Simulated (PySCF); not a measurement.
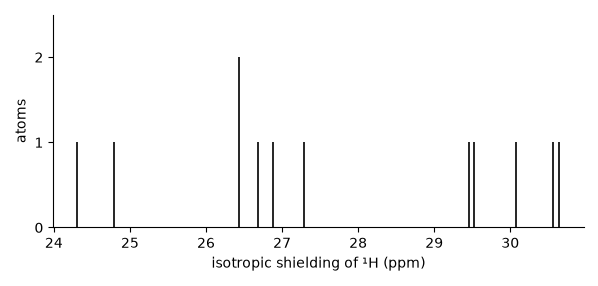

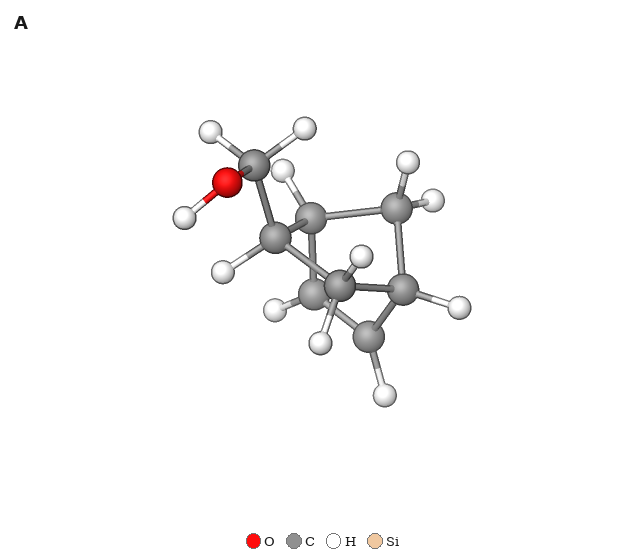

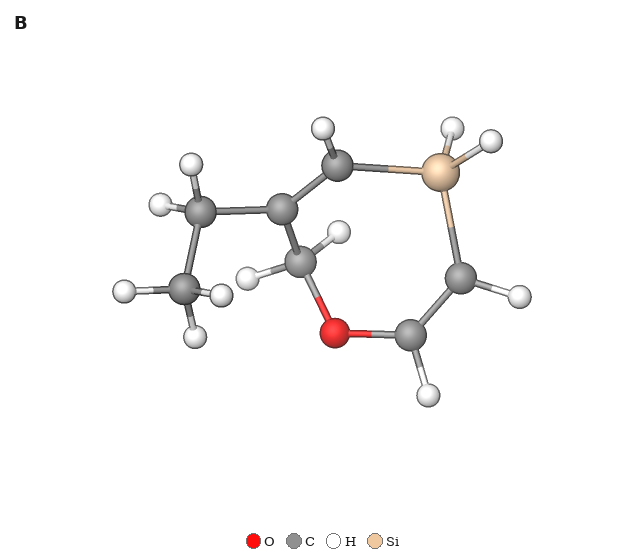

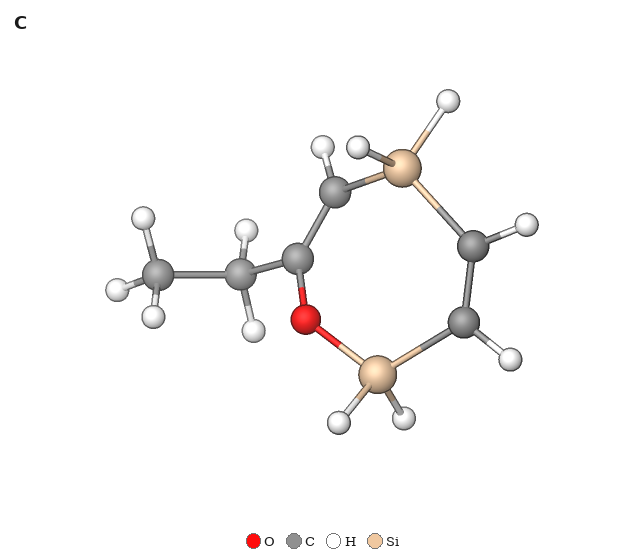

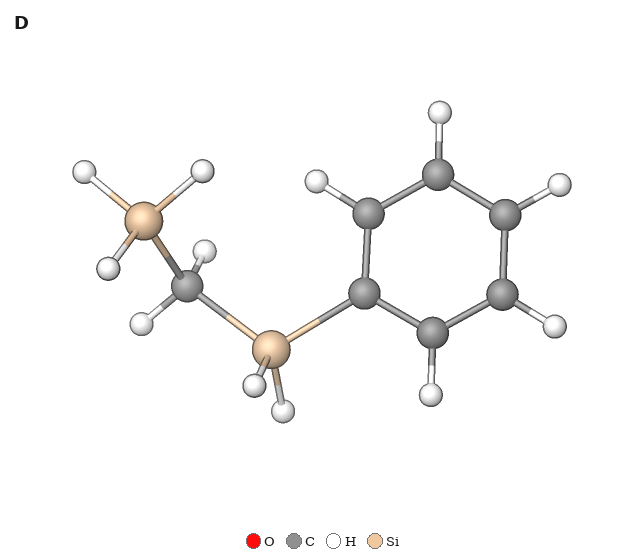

The sticks are computed shieldings of one of the molecules, for one fixed geometry (GFN2-xTB) with near-equal lines merged to their mean. Low shielding means a high chemical shift. Method: GIAO PBE0/pcSseg-1 NMR shielding, non-relativistic, gas phase (PySCF 2.14.0).

Match the spectrum to a structure.

C, `CCC1=C[SiH2]C=C[SiH2]O1`. Its 12 H atoms give lines at 24.31, 24.79, 26.43 (2 atoms), 26.69, 26.88, 27.29, 29.45, 29.52, 30.08, 30.56, 30.65 ppm.

The geometry is semi-empirical. Around Si such bond lengths and angles can be off by a tenth of an ångström or more and by several degrees, and values that hang on the shape move with them.

Cost: 4 timed runs behind this (PBE0/pcSseg-1 NMR shielding; inputs of 21 atoms) needed 36 to 51 s of wall time each, on one thread of various Arm Neoverse and Intel Xeon processors. The hosts were shared, so the times are rough.
